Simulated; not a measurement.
**GeH4O: molecular dynamics**

The plan is to follow the molecule's vibrations and see whether its bonds hold. The start is relaxed first. Runs: 40 steps of 4 fs at constant energy, with velocities drawn for 300 K; 100 steps of 0.5 fs under a Nosé-Hoover thermostat at 300 K; 100 steps of 0.5 fs under a Nosé-Hoover thermostat at 500 K. SMILES of the start: [OH][GeH3].

All numbers below are computed with an electronic-structure code (RKS B3LYP-D4/def2-SVP).

### Step 1. Starting point

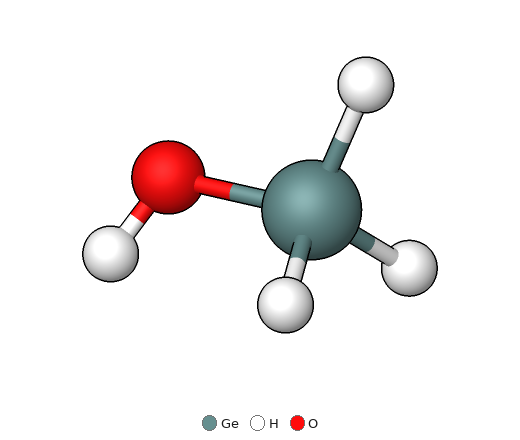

The starting structure, seen from a free direction (germanium teal, hydrogen white, oxygen red).

As a file:

```xyz
6

Ge    0.0000    0.0000    0.0000
H     0.0000    0.0000    1.5500
O     1.6691    0.0000   -0.5894
H     1.9855   -0.9521   -0.7061
H    -0.7300    1.2648   -0.5162
H    -0.7300   -1.2648   -0.5162
```

### Step 2. Preparing the start

input.yaml

```yaml
crystal:
  periodic: [false, false, false]
  atoms:
    - { symbol: Ge, position_ang: [0.0, 0.0, 0.0] }
    - { symbol: H, position_ang: [0.0, 0.0, 1.55] }
    - { symbol: O, position_ang: [1.6691, 0.0, -0.5894] }
    - { symbol: H, position_ang: [1.9855, -0.9521, -0.7061] }
    - { symbol: H, position_ang: [-0.73, 1.2648, -0.5162] }
    - { symbol: H, position_ang: [-0.73, -1.2648, -0.5162] }
basis:
  gaussian: { orbitals: def2-SVP }
hamiltonian:
  xc: b3lyp
  dispersion: d4
relax:
  f_tol: 0.02
  max_steps: 40
```

Run with:

```console
dft run input.yaml --threads 1 --pin off --max-ram 2048MiB --backend cpu --events-out ev --progress --plain --runs-dir out
```

Log (excerpt; [...] marks lines left out):

```text
Warning: RAYON_NUM_THREADS=1 ignored (pool sized by the plan → 1); use --threads N
[...]
Functional definition: B3LYP
[...]
701 factors; integrals over basis functions are off by at most 3.7e-4 eV
[...]
mean field -58623.05774272 eV, -2154.3576359093 hartree, gradient 5.1e-5 eV, S^2 0.000000; 0 other end points of the search recorded, 0 dependent functions left out
[...]
reference -58623.05795568 eV, -2154.3576437355 hartree; 22, 22 occupied and 44, 44 virtual orbitals, 701 factors
relax step   1: F+E_penalty+E_count = -58623.16599705 eV  Δ(F+E_penalty+E_count) = +0.000e0 eV  max|allowed force component| = 1.871e0 eV/Å  Δτ_max = 0.0000 Å  (21 SCF iters, accepted)
[...]
relax step   5: F+E_penalty+E_count = -58623.24306971 eV  Δ(F+E_penalty+E_count) = -4.101e-4 eV  max|allowed force component| = 2.064e-2 eV/Å  Δτ_max = 0.0150 Å  (24 SCF iters, accepted)
[...]
relax step   6: F+E_penalty+E_count = -58623.24353703 eV  Δ(F+E_penalty+E_count) = -4.673e-4 eV  max|allowed force component| = 3.971e-3 eV/Å  Δτ_max = 0.0322 Å  (22 SCF iters, accepted)
701 factors; integrals over basis functions are off by at most 3.8e-4 eV
mean field -58623.13567820 eV, -2154.3604999852 hartree, gradient 1.4e-5 eV, S^2 0.000000; 1 other end points of the search recorded, 0 dependent functions left out
[...]
reference -58623.13588965 eV, -2154.3605077559 hartree; 22, 22 occupied and 44, 44 virtual orbitals, 701 factors
Total energy: -58623.24374849 eV, -2154.3644714950 hartree
Atom 0 at    -0.038459    -0.034563    -0.015911 Å, force    -0.003971     0.002766    -0.000853 eV/Å
Atom 1 at     0.053877    -0.060738     1.528338 Å, force     0.002758    -0.001380    -0.001385 eV/Å
Atom 2 at     1.598429    -0.041269    -0.745441 Å, force    -0.001845    -0.002236    -0.000359 eV/Å
Atom 3 at     2.098969    -0.839702    -0.532978 Å, force     0.001709     0.001444     0.002303 eV/Å
Atom 4 at    -0.663963     1.279162    -0.507040 Å, force     0.001094    -0.000496     0.000481 eV/Å
Atom 5 at    -0.854253    -1.254990    -0.504869 Å, force     0.000256    -0.000097    -0.000187 eV/Å
Dipole moment:    -0.066273    -0.250890     0.166511 e Å
```

Wall time 6.6 s (1 thread of Intel Xeon 6975P-C (Granite Rapids), shared host); peak memory 0.14 GiB.

Relaxation path:

| step | energy from step 1 (eV) | largest force component (eV/Å) |
| --- | --- | --- |
| 1 | 0.0000 | 1.8705 |
| 2 | -0.0603 | 0.7202 |
| 3 | -0.0697 | 0.1134 |
| 4 | -0.0767 | 0.0467 |
| 5 | -0.0771 | 0.0206 |
| 6 | -0.0775 | 0.0040 |

Step 1 is the start.

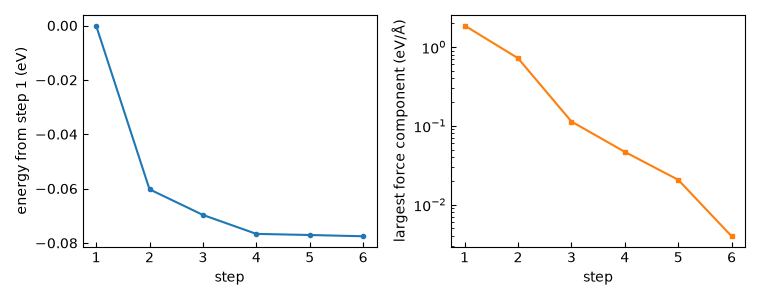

Energy and largest force along the relaxation.

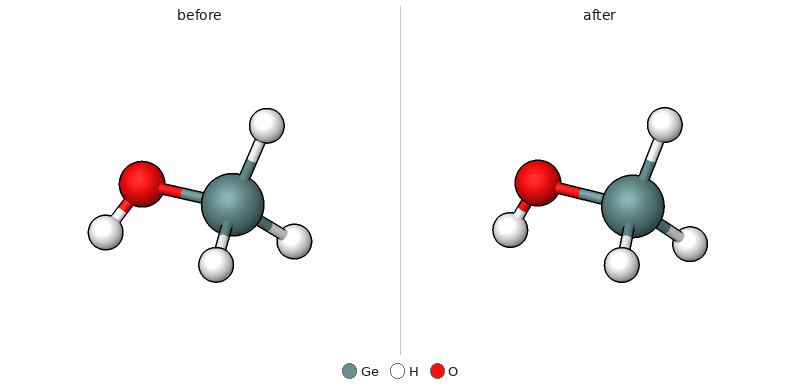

The structure before (left) and after (right), drawn at the same scale.

After: Bond lengths: Ge1–H2 1.547 Å, Ge1–O3 1.792 Å, O3–H4 0.966 Å, Ge1–H5 1.536 Å, Ge1–H6 1.547 Å. Angles: H2–Ge1–O3 110.6°, H2–Ge1–H5 111.0°, H2–Ge1–H6 109.5°, O3–Ge1–H5 104.2°, O3–Ge1–H6 110.5°, H5–Ge1–H6 111.0°, Ge1–O3–H4 112.8°.

### Step 3. Run 1

40 steps of 4 fs at constant energy, with velocities drawn for 300 K, from the relaxed start.

input.yaml

```yaml
crystal:
  periodic: [false, false, false]
  atoms:
    - { symbol: Ge, position_ang: [-0.038459, -0.034563, -0.015911] }
    - { symbol: H, position_ang: [0.053877, -0.060738, 1.528338] }
    - { symbol: O, position_ang: [1.598429, -0.041269, -0.745441] }
    - { symbol: H, position_ang: [2.098969, -0.839702, -0.532978] }
    - { symbol: H, position_ang: [-0.663963, 1.279162, -0.50704] }
    - { symbol: H, position_ang: [-0.854253, -1.25499, -0.504869] }
basis:
  gaussian: { orbitals: def2-SVP }
hamiltonian:
  xc: b3lyp
  dispersion: d4
md:
  timestep: 4.0
  n_steps: 40
  ensemble: nve
  temperature: 300.0
  initial_velocities: maxwell_boltzmann
  seed: 968630
```

Run with:

```console
dft run input.yaml --threads 1 --pin off --max-ram 2048MiB --backend cpu --events-out ev --progress --plain --runs-dir out
```

Log (excerpt; [...] marks lines left out):

```text
Warning: RAYON_NUM_THREADS=1 ignored (pool sized by the plan → 1); use --threads N
[...]
[... 1 set-up line as earlier in the session ...]
[...]
702 factors; integrals over basis functions are off by at most 3.5e-4 eV
[...]
mean field -58623.13568270 eV, -2154.3605001508 hartree, gradient 4.3e-5 eV, S^2 0.000000; 0 other end points of the search recorded, 0 dependent functions left out
[...]
reference -58623.13589482 eV, -2154.3605079459 hartree; 22, 22 occupied and 44, 44 virtual orbitals, 702 factors
md step     0: t =     0.00 fs  T =   300.0 K  F+E_penalty+E_count = -58623.24354154 eV  E_kin = 0.155112 eV  conserved = -58623.08842954 eV  (21 SCF iters)
[...]
md step    10: t =    40.00 fs  T = 13286.9 K  F+E_penalty+E_count = -58615.26920565 eV  E_kin = 6.869853 eV  conserved = -58608.39935218 eV  (44 SCF iters, 31 dispersion substeps)
[...]
md step    39: t =   156.00 fs  T = 13121.3 K  F+E_penalty+E_count = -58615.17712086 eV  E_kin = 6.784260 eV  conserved = -58608.39286063 eV  (48 SCF iters, 25 dispersion substeps)
[...]
md step    40: t =   160.00 fs  T = 13144.6 K  F+E_penalty+E_count = -58615.19404786 eV  E_kin = 6.796274 eV  conserved = -58608.39777383 eV  (151 SCF iters, 25 dispersion substeps)
Total energy: -58615.19439581 eV, -2154.0686632401 hartree
Atom 0 at     0.021566     0.221790    -0.147922 Å, force    -0.060612    -1.301451     0.133625 eV/Å
Atom 1 at     0.825742     0.072788     1.191225 Å, force     0.256793     0.196818    -0.319068 eV/Å
Atom 2 at    -0.292286     1.815706    -0.697060 Å, force    -0.130895     0.709735    -0.020451 eV/Å
Atom 3 at    26.359207   -47.792340     8.411908 Å, force    -0.000213     0.000397    -0.000069 eV/Å
Atom 4 at    -1.313474    -0.387228     0.470124 Å, force    -0.068113     0.177200    -0.302335 eV/Å
Atom 5 at     0.447600    -0.714577    -1.345842 Å, force     0.003040     0.217301     0.508299 eV/Å
Dipole moment:     1.199312    -2.480196     0.538147 e Å
```

Wall time 47 s (1 thread of Intel Xeon 6975P-C (Granite Rapids), shared host); peak memory 0.14 GiB.

### Step 4. What the atoms did

One step in 3; energies are changes from step 0:

| time (fs) | T (K) | potential energy change (meV/atom) | total energy change (meV/atom) |
| --- | --- | --- | --- |
| 0.0 | 300 | 0.0 | 0.00 |
| 12.0 | 16756 | 1100.7 | 2518.77 |
| 24.0 | 13626 | 1300.4 | 2448.77 |
| 36.0 | 13238 | 1334.7 | 2449.58 |
| 48.0 | 13353 | 1322.8 | 2447.63 |
| 60.0 | 13311 | 1327.1 | 2448.30 |
| 72.0 | 13224 | 1335.8 | 2449.44 |
| 84.0 | 13190 | 1338.4 | 2449.13 |
| 96.0 | 13249 | 1331.9 | 2447.78 |
| 108.0 | 13212 | 1335.7 | 2448.36 |
| 120.0 | 13196 | 1337.6 | 2448.85 |
| 132.0 | 13137 | 1342.6 | 2448.87 |
| 144.0 | 13239 | 1331.9 | 2446.82 |
| 156.0 | 13121 | 1344.4 | 2449.26 |
| 160.0 | 13145 | 1341.6 | 2448.44 |

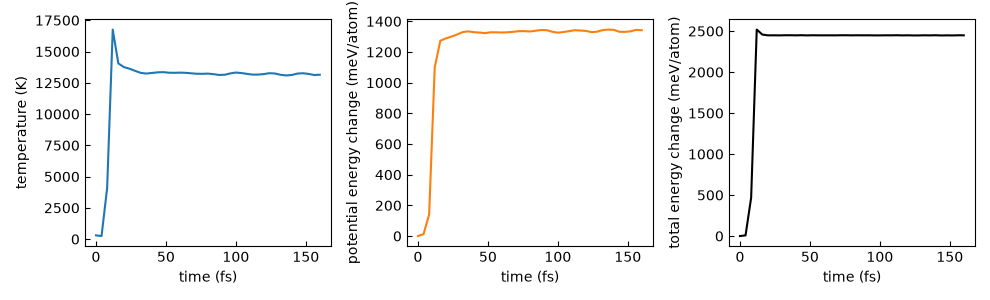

Time series of the run, each on its own scale.

Bonds that form or break, judged by distance (formed within 1.15 times the sum of covalent radii and held on average over 12 fs, broken when stretched by half; pairs already stretched at the start don't count as bonds):

| time (fs) | bond | event |
| --- | --- | --- |
| 12.0 | O3–H4 | breaks |

On run 1: The run blows up, reaching 16756 K, so it describes no real motion.

### Step 5. Run 2

100 steps of 0.5 fs under a Nosé-Hoover thermostat at 300 K, from the relaxed start.

input.yaml: that of step 3 with these lines changed.

```diff
@@ -15,7 +15,7 @@
 md:
-  timestep: 4.0
-  n_steps: 40
-  ensemble: nve
+  timestep: 0.5
+  n_steps: 100
+  ensemble: nvt_nose_hoover
   temperature: 300.0
   initial_velocities: maxwell_boltzmann
-  seed: 968630
+  seed: 913636
```

Run with:

```console
dft run input.yaml --threads 1 --pin off --max-ram 2048MiB --backend cpu --events-out ev --progress --plain --runs-dir out
```

Log (excerpt; [...] marks lines left out):

```text
Warning: RAYON_NUM_THREADS=1 ignored (pool sized by the plan → 1); use --threads N
[...]
[... 1 set-up line as earlier in the session ...]
[...]
702 factors; integrals over basis functions are off by at most 3.5e-4 eV
[...]
mean field -58623.13568270 eV, -2154.3605001508 hartree, gradient 4.3e-5 eV, S^2 0.000000; 0 other end points of the search recorded, 0 dependent functions left out
[...]
reference -58623.13589482 eV, -2154.3605079459 hartree; 22, 22 occupied and 44, 44 virtual orbitals, 702 factors
md step     0: t =     0.00 fs  T =   300.0 K  F+E_penalty+E_count = -58623.24354154 eV  E_kin = 0.155112 eV  conserved = -58623.08842954 eV  (21 SCF iters)
[...]
md step    12: t =     6.00 fs  T =   180.2 K  F+E_penalty+E_count = -58623.18057119 eV  E_kin = 0.093185 eV  conserved = -58623.08747522 eV  (24 SCF iters, 3 dispersion substeps)
[...]
md step    24: t =    12.00 fs  T =   114.0 K  F+E_penalty+E_count = -58623.14586882 eV  E_kin = 0.058949 eV  conserved = -58623.08730941 eV  (23 SCF iters, 3 dispersion substeps)
[...]
md step    36: t =    18.00 fs  T =   206.7 K  F+E_penalty+E_count = -58623.19368570 eV  E_kin = 0.106866 eV  conserved = -58623.08792481 eV  (23 SCF iters, 3 dispersion substeps)
[...]
md step    48: t =    24.00 fs  T =   173.0 K  F+E_penalty+E_count = -58623.17471822 eV  E_kin = 0.089424 eV  conserved = -58623.08729090 eV  (23 SCF iters, 3 dispersion substeps)
md step    49: t =    24.50 fs  T =   168.0 K  F+E_penalty+E_count = -58623.17220648 eV  E_kin = 0.086870 eV  conserved = -58623.08741421 eV  (23 SCF iters, 3 dispersion substeps)
md step    50: t =    25.00 fs  T =   170.7 K  F+E_penalty+E_count = -58623.17388440 eV  E_kin = 0.088281 eV  conserved = -58623.08776380 eV  (23 SCF iters, 3 dispersion substeps)
```

### Step 6. The log goes on: dynamics from the start

The log, continued (excerpt; [...] marks lines left out):

```text
md step    51: t =    25.50 fs  T =   171.5 K  F+E_penalty+E_count = -58623.17450952 eV  E_kin = 0.088689 eV  conserved = -58623.08806712 eV  (22 SCF iters, 3 dispersion substeps)
[...]
md step    63: t =    31.50 fs  T =   195.9 K  F+E_penalty+E_count = -58623.18616050 eV  E_kin = 0.101310 eV  conserved = -58623.08808914 eV  (22 SCF iters, 3 dispersion substeps)
[...]
md step    75: t =    37.50 fs  T =   171.6 K  F+E_penalty+E_count = -58623.17141856 eV  E_kin = 0.088739 eV  conserved = -58623.08735312 eV  (22 SCF iters, 3 dispersion substeps)
[...]
md step    87: t =    43.50 fs  T =   165.6 K  F+E_penalty+E_count = -58623.16676316 eV  E_kin = 0.085629 eV  conserved = -58623.08794587 eV  (22 SCF iters, 3 dispersion substeps)
[...]
md step    99: t =    49.50 fs  T =   135.8 K  F+E_penalty+E_count = -58623.14831456 eV  E_kin = 0.070202 eV  conserved = -58623.08714195 eV  (25 SCF iters, 3 dispersion substeps)
[...]
md step   100: t =    50.00 fs  T =   118.9 K  F+E_penalty+E_count = -58623.13918697 eV  E_kin = 0.061475 eV  conserved = -58623.08688612 eV  (23 SCF iters, 3 dispersion substeps)
Total energy: -58623.13939632 eV, -2154.3606366238 hartree
Atom 0 at    -0.038569    -0.027592    -0.013730 Å, force     0.068606    -1.454587    -0.495284 eV/Å
Atom 1 at     0.143722    -0.352616     1.492658 Å, force    -0.215317     0.116275    -0.070020 eV/Å
Atom 2 at     1.583013    -0.127384    -0.769200 Å, force    -1.209897    -0.548818    -1.098996 eV/Å
Atom 3 at     2.245002     0.173380    -0.183634 Å, force     1.403569     0.605620     1.083286 eV/Å
Atom 4 at    -0.639420     1.312304    -0.315164 Å, force    -0.364974     0.761767     0.062076 eV/Å
Atom 5 at    -0.862083    -1.144780    -0.790437 Å, force     0.318012     0.519743     0.518938 eV/Å
Dipole moment:    -0.031605     0.148415     0.331414 e Å
```

It took 91 s on 1 thread of Intel Xeon 6975P-C (Granite Rapids), shared host; peak memory 0.13 GiB.

### Step 7. The trajectory

One step in 8; energies are changes from step 0:

| time (fs) | T (K) | potential energy change (meV/atom) | conserved energy change (meV/atom) |
| --- | --- | --- | --- |
| 0.0 | 300 | 0.0 | 0.00 |
| 4.0 | 181 | 10.4 | 0.11 |
| 8.0 | 223 | 6.7 | 0.05 |
| 12.0 | 114 | 16.3 | 0.19 |
| 16.0 | 218 | 7.4 | 0.13 |
| 20.0 | 132 | 14.9 | 0.22 |
| 24.0 | 173 | 11.5 | 0.19 |
| 28.0 | 70 | 20.5 | 0.23 |
| 32.0 | 174 | 11.6 | 0.13 |
| 36.0 | 143 | 14.4 | 0.17 |
| 40.0 | 241 | 6.0 | 0.04 |
| 44.0 | 158 | 13.5 | 0.11 |
| 48.0 | 219 | 8.4 | 0.02 |
| 50.0 | 119 | 17.4 | 0.26 |

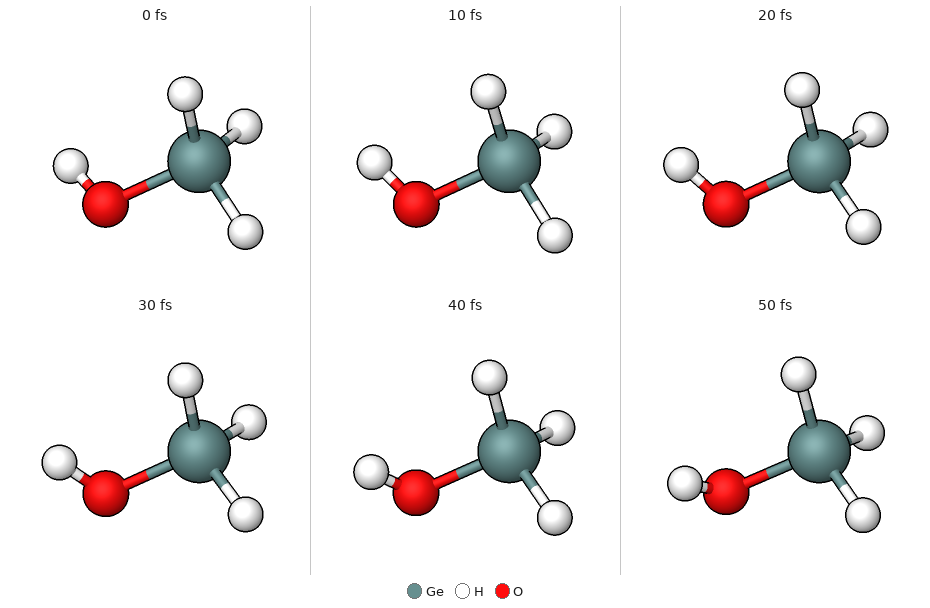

The system at six times, viewed from a chosen angle. Sticks join atoms within a bonding distance in each frame.

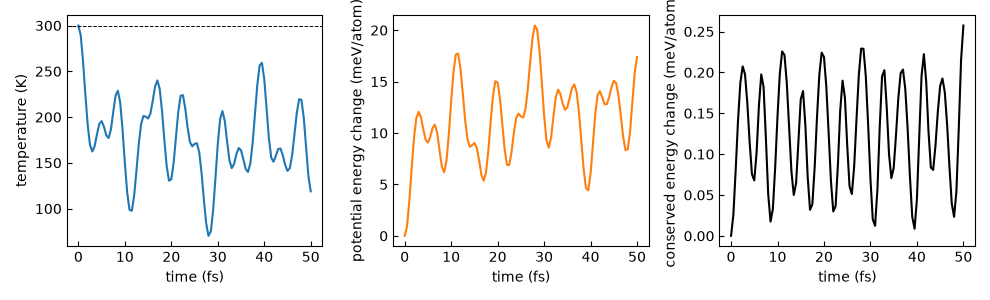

Traces against time; each panel has its own scale. The dashed line is the set temperature.

### Step 8. Snapshots as a file

Extended XYZ, with forces in eV/Å:

```xyz
6
time_fs=6.0 T=180 dE=0.0630
Ge   -0.039   -0.033   -0.015    0.022   -0.979   -0.214
H     0.141   -0.132    1.526   -0.215    0.085   -0.125
O     1.591   -0.049   -0.751   -0.754    1.093   -0.571
H     2.134   -0.735   -0.409    0.901   -1.104    0.511
H    -0.629    1.256   -0.538   -0.239    0.407    0.038
H    -0.874   -1.267   -0.578    0.285    0.498    0.361
6
time_fs=12.5 T=142 dE=0.0831
Ge   -0.039   -0.034   -0.015    0.302    1.096   -0.312
H     0.159   -0.177    1.500   -0.182    0.137    0.223
O     1.586   -0.056   -0.761    0.850   -0.579    0.433
H     2.201   -0.647   -0.265   -0.593    0.584   -0.544
H    -0.652    1.325   -0.533    0.197   -0.512    0.437
H    -0.842   -1.171   -0.561   -0.575   -0.726   -0.236
6
time_fs=19.0 T=147 dE=0.0817
Ge   -0.038   -0.033   -0.016   -0.181   -1.226    0.095
H     0.107   -0.172    1.528   -0.032    0.021   -0.158
O     1.588   -0.066   -0.769    1.046   -0.683    0.961
H     2.246   -0.514   -0.165   -0.967    0.643   -0.978
H    -0.639    1.283   -0.397   -0.329    0.690   -0.194
H    -0.939   -1.228   -0.575    0.463    0.555    0.275
6
time_fs=25.0 T=171 dE=0.0697
Ge   -0.038   -0.034   -0.018   -0.214    0.856    0.222
H     0.050   -0.159    1.522    0.184   -0.072    0.036
O     1.594   -0.078   -0.772   -1.121    0.379   -0.722
H     2.245   -0.368   -0.156    0.945   -0.412    0.809
H    -0.691    1.374   -0.302    0.289   -0.530   -0.088
H    -0.924   -1.164   -0.530   -0.083   -0.220   -0.258
6
time_fs=31.0 T=207 dE=0.0515
Ge   -0.039   -0.033   -0.018    0.060    0.319    0.367
H     0.049   -0.171    1.521    0.186   -0.135    0.036
O     1.594   -0.088   -0.774   -0.532    0.047   -0.193
H     2.283   -0.250   -0.129    0.282   -0.071    0.267
H    -0.676    1.351   -0.249    0.042    0.009   -0.252
H    -0.924   -1.153   -0.559   -0.038   -0.169   -0.226
6
time_fs=37.5 T=172 dE=0.0721
Ge   -0.039   -0.031   -0.016   -0.094   -0.663    0.022
H     0.111   -0.230    1.522   -0.043   -0.042   -0.168
O     1.588   -0.101   -0.775    1.103   -0.045    1.054
H     2.324   -0.109   -0.097   -1.227    0.020   -1.074
H    -0.652    1.342   -0.283   -0.135    0.226   -0.106
H    -0.922   -1.181   -0.656    0.396    0.503    0.271
6
time_fs=44.0 T=158 dE=0.0810
Ge   -0.040   -0.031   -0.014    0.489    1.133   -0.139
H     0.161   -0.306    1.482   -0.189    0.077    0.212
O     1.584   -0.115   -0.773    0.670    0.100    0.493
H     2.298    0.043   -0.119   -0.553   -0.085   -0.552
H    -0.664    1.387   -0.348    0.184   -0.527    0.333
H    -0.826   -1.092   -0.699   -0.602   -0.697   -0.347
6
time_fs=50.0 T=119 dE=0.1044
Ge   -0.039   -0.028   -0.014    0.069   -1.455   -0.495
H     0.144   -0.353    1.493   -0.215    0.116   -0.070
O     1.583   -0.127   -0.769   -1.210   -0.549   -1.099
H     2.245    0.173   -0.184    1.404    0.606    1.083
H    -0.639    1.312   -0.315   -0.365    0.762    0.062
H    -0.862   -1.145   -0.790    0.318    0.520    0.519
```

Reading of run 2. Against a set 300 K the second half averages 165 K with a spread of 41 K; 13 meV/atom has gone into potential energy, and a thermostat that acts over some 100 fs has not made it up in 50 fs. The conserved energy strays from its start by at most 0.26 meV/atom, 1.7 % of the mean kinetic energy, which is good for a step of 0.5 fs. No bond forms or breaks.

### Step 9. Run 3

100 steps of 0.5 fs under a Nosé-Hoover thermostat at 500 K, from the relaxed start. H is given a mass of 3.016 u.

input.yaml: that of step 5 with these lines changed.

```diff
@@ -18,4 +18,6 @@
   ensemble: nvt_nose_hoover
-  temperature: 300.0
+  temperature: 500.0
   initial_velocities: maxwell_boltzmann
-  seed: 913636
+  seed: 330947
+  nose_hoover: { tau: 300.0, chain_length: 3 }
+  masses: [{ species: H, mass: 3.016 }]
```

Run with:

```console
dft run input.yaml --threads 1 --pin off --max-ram 2048MiB --backend cpu --events-out ev --progress --plain --runs-dir out
```

Log (excerpt; [...] marks lines left out):

```text
Warning: RAYON_NUM_THREADS=1 ignored (pool sized by the plan → 1); use --threads N
[...]
[... 1 set-up line as earlier in the session ...]
[...]
702 factors; integrals over basis functions are off by at most 3.5e-4 eV
[...]
mean field -58623.13568270 eV, -2154.3605001508 hartree, gradient 4.3e-5 eV, S^2 0.000000; 0 other end points of the search recorded, 0 dependent functions left out
[...]
reference -58623.13589482 eV, -2154.3605079459 hartree; 22, 22 occupied and 44, 44 virtual orbitals, 702 factors
md step     0: t =     0.00 fs  T =   500.0 K  F+E_penalty+E_count = -58623.24354154 eV  E_kin = 0.258520 eV  conserved = -58622.98502155 eV  (21 SCF iters)
[...]
md step    12: t =     6.00 fs  T =   274.8 K  F+E_penalty+E_count = -58623.12684533 eV  E_kin = 0.142081 eV  conserved = -58622.98477149 eV  (23 SCF iters)
[...]
md step    24: t =    12.00 fs  T =   184.5 K  F+E_penalty+E_count = -58623.08016441 eV  E_kin = 0.095395 eV  conserved = -58622.98481516 eV  (23 SCF iters)
[...]
md step    36: t =    18.00 fs  T =   122.8 K  F+E_penalty+E_count = -58623.04809761 eV  E_kin = 0.063495 eV  conserved = -58622.98472427 eV  (23 SCF iters)
[...]
md step    48: t =    24.00 fs  T =   292.0 K  F+E_penalty+E_count = -58623.13554814 eV  E_kin = 0.150974 eV  conserved = -58622.98482814 eV  (25 SCF iters)
md step    49: t =    24.50 fs  T =   319.2 K  F+E_penalty+E_count = -58623.14961373 eV  E_kin = 0.165033 eV  conserved = -58622.98485704 eV  (25 SCF iters)
```

(Part 1 of 2 ends here.)
